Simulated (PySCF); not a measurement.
# CH6FNSn: single-point calculation

CH6FNSn, computed with B2PLYP/def2-SVP, RKS, core potentials def2-svp (PySCF 2.14.0).

The geometry comes from this level: PBE0-D4/def2-TZVP.

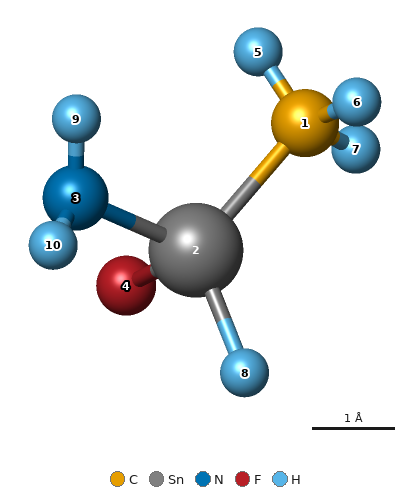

Figure 1. The structure as given in the input (ball-and-stick view, seen at a tilt; atoms are numbered from 1 in the order of the input). Sticks mark near contacts.

## Summary

```csv
quantity,value
outcome,converged
total energy,−410.015649 hartree
SCF energy,−409.810112 hartree
basis functions,98
HOMO,−8.54 eV
LUMO,1.52 eV
dipole moment,4.20 D
hardware,"1 thread of Arm Neoverse V1, 112 GiB of memory available, shared host"
wall time,30 s
peak memory,0.51 GiB
```

## The input (job.py)
```python
from pyscf import gto, dft, mp

molecule = gto.M(
    atom='''
C     -1.023300     1.186900     0.305600
Sn    -0.012600    -0.424100    -0.632800
N      1.522200    -1.085200     0.465800
F     -1.308600    -1.855400    -0.593400
H     -1.191500     0.935400     1.352900
H     -0.432400     2.100700     0.242800
H     -1.985300     1.342500    -0.181300
H      0.413300    -0.329300    -2.280300
H      1.719700    -0.610700     1.333200
H      2.381600    -1.312000    -0.009700
''',
    charge=0,
    verbose=3,
    basis='def2-svp',
    max_memory=1860,
    ecp={'Sn': 'def2-svp'},
)

mf = dft.RKS(molecule)
mf.xc = '0.53*HF + 0.47*B88, 0.73*LYP'
mf.grids.level = 5
mf.conv_tol = 1e-10
mf.kernel()
if not mf.converged:
    mf = mf.newton().run(mf.mo_coeff, mf.mo_occ)

pt = mp.MP2(mf, frozen=7).run()
etot = mf.e_tot + 0.27 * pt.e_corr
print('PT2 part  %.8f' % (0.27 * pt.e_corr))
print('E = %.10f Eh' % etot)
```

Launched with:
```bash
OMP_NUM_THREADS=1 python job.py
```

## What the program printed
```
converged SCF energy = -409.810112372342
E(RMP2) = -410.571360571557  E_corr = -0.761248199215442
E(SCS-RMP2) = -410.558259845833  E_corr = -0.748147473490955
PT2 part  -0.20553701
E = -410.0156493861 Eh
```

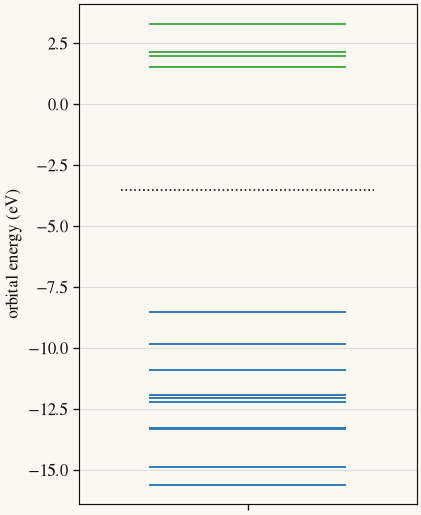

Figure 2. Orbital energies near the frontier; the dotted line parts filled from empty levels, and levels within 0.02 eV of each other stand side by side. Highest filled −8.54 eV, lowest empty 1.52 eV, 10.06 eV apart.
